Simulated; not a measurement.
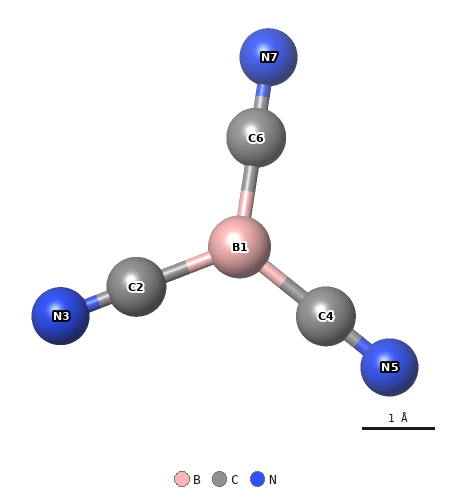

Fig. 1: The input geometry (ball-and-stick view, seen on its broad side; atoms are numbered from 1 in the order of the input). Bond lengths as drawn: B–C 1.54 Å and C–N 1.14 Å.

Run report: C3BN3, frequency calculation

- system: C3BN3 (B(CN)3)
- method: RHF/def2-SVP

Figures and captions count atoms from 1; the log counts them from 0 in places.

**The input**
```yaml
crystal:
  periodic: [false, false, false]
  atoms:
    - { symbol: B, position_ang: [7.7e-05, 7.6e-05, 0.000293] }
    - { symbol: C, position_ang: [1.544351, 0.015331, -0.000265] }
    - { symbol: "N", position_ang: [2.680138, 0.026344, -0.000683] }
    - { symbol: C, position_ang: [-0.785386, 1.329738, -0.007493] }
    - { symbol: "N", position_ang: [-1.363311, 2.307538, -0.014196] }
    - { symbol: C, position_ang: [-0.75882, -1.34492, 0.008371] }
    - { symbol: "N", position_ang: [-1.317059, -2.334098, 0.013972] }
basis:
  gaussian: { orbitals: def2-SVP }
hamiltonian:
  xc: hf
phonons: {}
```

Run on 1 thread of Arm Neoverse V2, 112 GiB of memory available, shared host.

Launched with:
```bash
dft run input.yaml --threads 1 --pin off --max-ram 2560MiB --backend cpu --events-out ev --progress --plain --runs-dir out
```

**Output**
```
Engine: dft, aarch64-unknown-linux-gnu
Functional definition: HF
  exchange = exact_x
  correlation = 0
1133 factors; integrals over basis functions are off by at most 4.5e-4 eV
mean field evaluation 1: about -8194.8420 eV, gradient 4.7e1 eV
mean field evaluation 2: about -8195.2333 eV, gradient 4.6e1 eV
mean field evaluation 4: about -8201.0052 eV, gradient 4.5e0 eV
mean field evaluation 8: about -8201.1107 eV, gradient 3.7e-1 eV
mean field -8201.11205792 eV, -301.3853092150 hartree, gradient 3.5e-5 eV, S^2 0.000000; 0 other end points of the search recorded, 0 dependent functions left out
the calculation of the forces begins
reference -8201.11205792 eV, -301.3853092150 hartree; 22, 22 occupied and 76, 76 virtual orbitals, 1133 factors
these checks for a lower state are left out or cut short: stability, starts, cluster_reference, orbital_swaps, neighbouring_geometries, increment
1133 factors; integrals over basis functions are off by at most 4.5e-4 eV
mean field evaluation 16: about -8200.6931 eV, gradient 3.5e-3 eV
mean field -8201.11190846 eV, -301.3853037227 hartree, gradient 2.5e-6 eV, S^2 0.000000; 0 other end points of the search recorded, 0 dependent functions left out
[... from here on the field's lines of each further geometry are left out, up to the last ...]
the calculation of the forces begins
reference -8201.11205513 eV, -301.3853091128 hartree; 22, 22 occupied and 76, 76 virtual orbitals, 1133 factors
these checks for a lower state are left out or cut short: stability, starts, cluster_reference, orbital_swaps, neighbouring_geometries, increment
1133 factors; integrals over basis functions are off by at most 4.5e-4 eV
mean field evaluation 384: about -8200.6865 eV, gradient 1.6e0 eV
mean field -8201.11205313 eV, -301.3853090390 hartree, gradient 2.5e-6 eV, S^2 0.000000; 0 other end points of the search recorded, 0 dependent functions left out
the calculation of the forces begins
reference -8201.11205313 eV, -301.3853090390 hartree; 22, 22 occupied and 76, 76 virtual orbitals, 1133 factors
Total energy: -8201.11205792 eV, -301.3853092150 hartree
Atom 0 at     0.000077     0.000076     0.000293 Å, force     0.000243     0.000271     0.000777 eV/Å
Atom 1 at     1.544351     0.015331    -0.000265 Å, force    -0.000997    -0.000430     0.000117 eV/Å
Atom 2 at     2.680138     0.026344    -0.000683 Å, force     0.000665     0.000319     0.000004 eV/Å
Atom 3 at    -0.785386     1.329738    -0.007493 Å, force    -0.000003    -0.001022    -0.001882 eV/Å
Atom 4 at    -1.363311     2.307538    -0.014196 Å, force     0.000054     0.000708     0.001155 eV/Å
Atom 5 at    -0.758820    -1.344920     0.008371 Å, force     0.000196     0.000721    -0.000575 eV/Å
Atom 6 at    -1.317059    -2.334098     0.013972 Å, force    -0.000158    -0.000567     0.000404 eV/Å
Dipole moment:     0.000113     0.000108     0.000458 e Å
Vibrations: 130.69 130.74 163.60 323.07 323.07 367.90 560.65 560.69 560.83 691.08 1184.41 1184.44 2582.25 2585.08 2585.11 cm⁻¹, zero-point energy 0.863773 eV
```

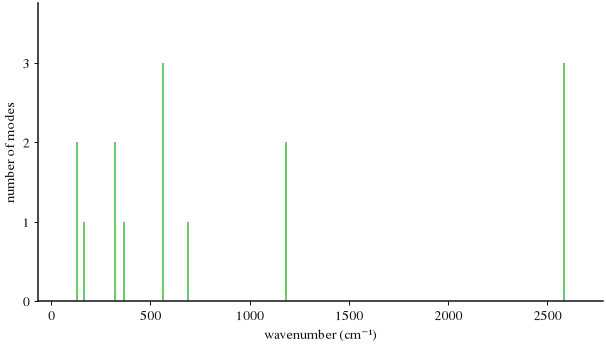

Fig. 2: Harmonic vibrational wavenumbers from the force constants; neighbouring modes closer than 11 cm⁻¹ are counted in one stick. 15 modes from 131 to 2585 cm⁻¹, none imaginary.

**Key numbers**

| quantity | value |
| --- | --- |
| outcome | converged |
| total energy | −8201.1121 eV |
| mean-field energy | −8201.1121 eV |
| largest force (length of the vector) | 0.002 eV/Å |
| wall time | 68 s |
| peak memory | 0.19 GiB |
